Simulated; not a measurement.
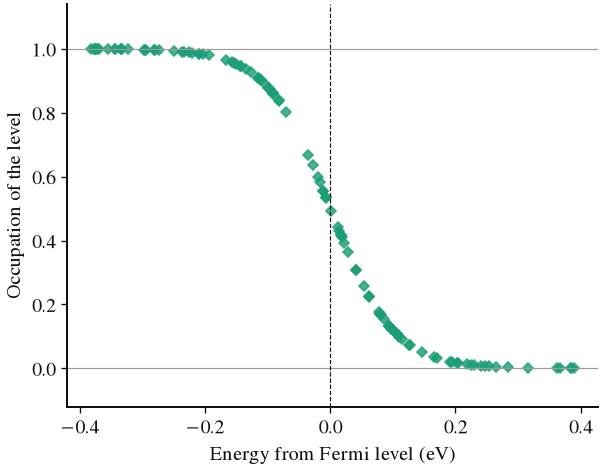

Occupations of the one-electron levels of the k mesh against their energy, from a run on Ti, space group Fd-3m, 2 atoms in the cell, cell charge −6 e, with the program.

Q: Which smearing scheme was used (Fermi-Dirac, Gaussian, Methfessel-Paxton or cold), and about what width?

A: Fermi-Dirac smearing with a width of 0.05 eV. The occupations stay between 0 and 1 and have long exponential tails; the slope at the Fermi level is 1/(4 × width).

Timing: the run behind this (2 atoms in its input) needed 11 s of wall time on one thread of Arm Neoverse V1, with a peak memory of 0.4 GiB. The host was shared with other jobs. The program was a development build.
